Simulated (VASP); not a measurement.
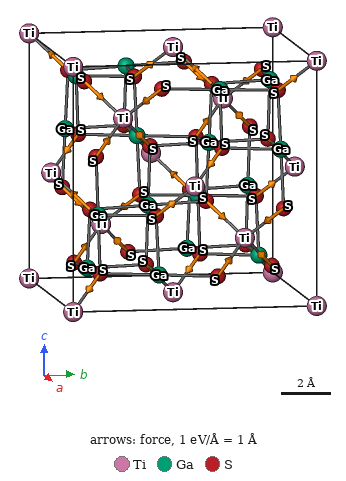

Starting geometry of crystalline TiGa2S4 (a generated structure, set up in Fd-3m) with the computed forces as orange arrows. A ball-and-stick model of the conventional cell (4 times the calculation's cell), seen slightly off an axis. Lengths and directions refer to the drawn axes.

The run lets cell and atoms move.

Method: Kohn-Sham DFT of a periodic cell, PBE, VASP PAW PBE potentials, recommended in VASP.

The input:
```
PREC = Normal
ENCUT = 520
EDIFF = 1E-4
ISMEAR = 0
SIGMA = 0.15
LREAL = Auto
LASPH = T
NELM = 60
ALGO = Fast
ISIF = 3
LWAVE = F
LCHARG = F
GGA = PE
IBRION = 2
NSW = 24
EDIFFG = -0.08
```

Launched with:
```bash
cat potpaw_PBE.64/Ti_sv/POTCAR potpaw_PBE.64/Ga_d/POTCAR potpaw_PBE.64/S/POTCAR > POTCAR
mpirun -np 4 vasp_std > vasp.out
```

**What follows when this structure is relaxed?**

It isn't relaxed: the largest force vector, on S atoms, is 1.26 eV/Å. The atoms end up moving mostly along the starting forces (cosine between the two patterns 1.00). The energy falls by 35.5 meV per atom in 2 geometry steps. The largest force component goes from 0.73 to 0.03 eV/Å. Pressure: 1.02 GPa at the start and 0.65 GPa at the end. The largest moves relative to the cell, 0.086 Å, are those of S atoms. Ga and Ti stay in place. The drawn cell changes as follows: a = b = c 10.250 → 10.335 Å (+0.8 %); the volume changes by +2.5 %. Near-neighbour distances that change, for instance: Ga–S 2.464 → 2.531 Å, S–Ti 2.397 → 2.331 Å. Bond angles that change, for instance: S–Ga–S 94.9° → 92.5°, S–Ga–S 85.1° → 87.5°, Ga–S–Ga 94.7° → 92.4°. The space group stays Fd-3m (No. 227). It ran on 4 threads of AMD EPYC 9R45 (Zen 5) (shared host).

The PBE cell relaxation behind this (14 atoms in its input) took 48 s of wall time on 4 MPI ranks of AMD EPYC 9R45 (Zen 5). The machine was shared with other jobs, which can slow a run.
